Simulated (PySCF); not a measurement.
**Excited-state calculation, with input and output: C$_{5}$H$_{8}$Ge**

- system: C$_{5}$H$_{8}$Ge, SMILES C=C=C=C[CH2][GeH3]
- method: TDDFT PBE0/def2-SVPD, vertical, gas phase, core orbitals frozen in the response (PySCF 2.14.0)

The geometry comes from this level: GFN2-xTB.

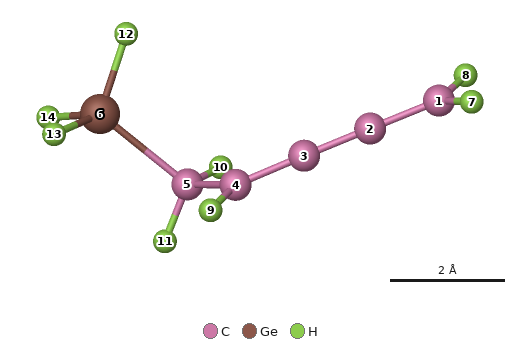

Fig. 1: The input geometry (ball-and-stick view, seen at a tilt; atoms are numbered from 1 in the order of the input). Sticks mark near contacts. Bond lengths as drawn: C–C 1.26 to 1.49 Å, C–Ge 1.99 Å, C–H 1.08 to 1.09 Å and Ge–H 1.49 to 1.50 Å.

## Input file
```
{"job": {"kind": "uv", "xc": "PBE0", "basis": "def2-SVPD", "nstates": 8, "ntriplets": 3}, "charge": 0, "multiplicity": 1}
C      3.483346     0.544319    -0.635733
C      2.313568     0.251465    -0.128135
C      1.195075    -0.023048     0.377283
C      0.027173    -0.338165     0.888246
C     -1.086901    -0.951745     0.115226
Ge    -2.576072     0.340733    -0.126046
H      4.260743     0.994291    -0.038904
H      3.714320     0.344804    -1.669979
H     -0.171809    -0.132014     1.934673
H     -0.739090    -1.284773    -0.863531
H     -1.477577    -1.819699     0.653076
H     -2.143128     1.521162    -0.931872
H     -3.058861     0.851418     1.195010
H     -3.741464    -0.299222    -0.816371
```

The first line tells a small driver script what to run in PySCF; the rest is the geometry in Å.

Run on 1 CPU thread, shared host.

Command:
```bash
OMP_NUM_THREADS=1 python <driver script> task.json out
```

## Log
```
coarse grid: 53096 points
cycle   1  E = -2271.3019306718  dE =  5.665e-02  |g| = 4.579e-01  |ddm| = 1.380e+01
cycle   2  E = -2271.2936847558  dE =  8.246e-03  |g| = 5.094e-01  |ddm| = 2.066e+00
cycle   3  E = -2271.3403636079  dE = -4.668e-02  |g| = 6.672e-02  |ddm| = 1.043e+00
cycle   4  E = -2271.3411642245  dE = -8.006e-04  |g| = 3.999e-02  |ddm| = 1.870e-01
cycle   5  E = -2271.3415728991  dE = -4.087e-04  |g| = 1.295e-02  |ddm| = 8.510e-02
cycle   6  E = -2271.3416188716  dE = -4.597e-05  |g| = 3.404e-03  |ddm| = 2.385e-02
cycle   7  E = -2271.3416221235  dE = -3.252e-06  |g| = 8.526e-04  |ddm| = 7.595e-03
final grid: 112056 points
cycle   8  E = -2271.3416305282  dE =  2.266e-07  |g| = 1.312e-03  |ddm| = 1.180e-02
cycle   9  E = -2271.3416295527  dE =  9.755e-07  |g| = 2.271e-03  |ddm| = 6.945e-03
cycle  10  E = -2271.3416310097  dE = -1.457e-06  |g| = 2.302e-04  |ddm| = 4.231e-03
cycle  11  E = -2271.3416310245  dE = -1.472e-08  |g| = 5.891e-05  |ddm| = 4.391e-04
cycle  12  E = -2271.3416310255  dE = -1.025e-09  |g| = 7.147e-06  |ddm| = 1.092e-04
cycle  13  E = -2271.3416310255  dE = -1.182e-11  |g| = 2.974e-06  |ddm| = 2.659e-05
```

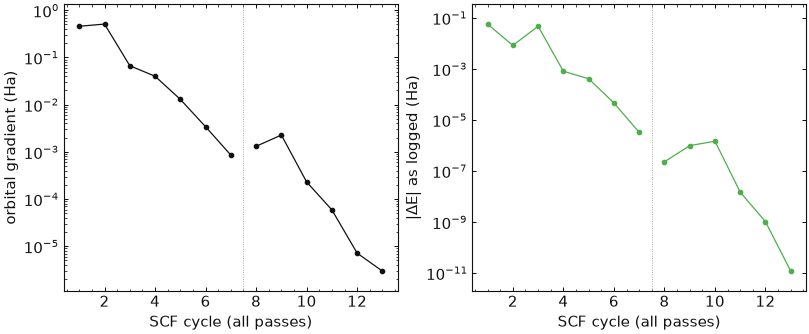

Fig. 2: Convergence of the self-consistent field: orbital gradient and size of the energy change against the SCF cycle. The dotted line marks the change from a coarse to the final integration grid. The first 7 cycles use a coarse grid, the final grid takes over at cycle 8, and the field converges after 13 cycles in all.

```
converged SCF energy = -2271.3416310255

Static polarisability (au): isotropic 107.899, principal 70.270 74.677 178.750

Singlet excitations
state   eV       nm        f      main configurations
  1   4.2110    294.4   0.00312   H-1->L 0.98
  2   5.0028    247.8   0.65700   H->L 0.91
  3   5.4766    226.4   0.00122   H->L+1 0.78, H->L+3 0.10
  4   6.2059    199.8   0.00143   H->L+3 0.65, H->L+1 0.18, H->L+2 0.15
  5   6.5263    190.0   0.04887   H->L+2 0.72, H->L+3 0.22
  6   6.7949    182.5   0.03067   H->L+4 0.84
  7   6.8430    181.2   0.19274   H-1->L+1 0.71, H-1->L+3 0.16
  8   6.9359    178.8   0.01925   H-2->L 0.81

Triplet excitations (Tamm-Dancoff, eV): 2.6147 3.8844 5.0082
```

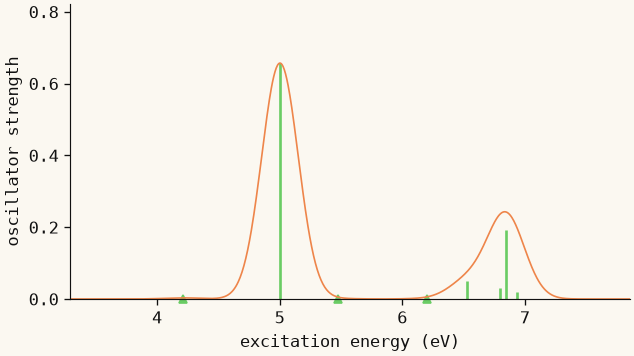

Fig. 3: Computed excitations as sticks (degenerate states added up, dark ones marked on the axis), with a Gaussian envelope of 0.35 eV full width at half maximum, scaled to the tallest. Of the 8 states the lowest lies at 4.21 eV (f = 0.003); the strongest line is at 5.00 eV, or 248 nm (f = 0.657).

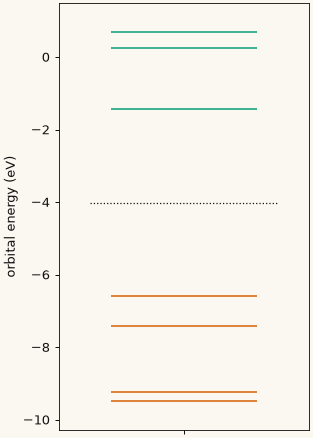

Fig. 4: Orbital energies near the frontier; the dotted line parts filled from empty levels, and levels within 0.02 eV of each other stand side by side. Highest filled −6.59 eV, lowest empty −1.45 eV, 5.14 eV apart.

## Results in brief

```json
{"quantity": "outcome", "value": "converged"}
{"quantity": "total energy", "value": "−2271.341631 hartree"}
{"quantity": "HOMO", "value": "−6.59 eV"}
{"quantity": "LUMO", "value": "−1.45 eV"}
{"quantity": "dipole moment", "value": "0.67 D"}
{"quantity": "mean polarisability", "value": "107.90 a.u."}
{"quantity": "lowest singlet excitation", "value": "4.21 eV"}
{"quantity": "wall time", "value": "39 s"}
{"quantity": "peak memory", "value": "0.86 GiB"}
```

## Remarks

Spin–orbit coupling is left out, which matters for the heavy atoms.

Hardware used: one thread of Arm Neoverse V2. The machine was shared with other jobs.
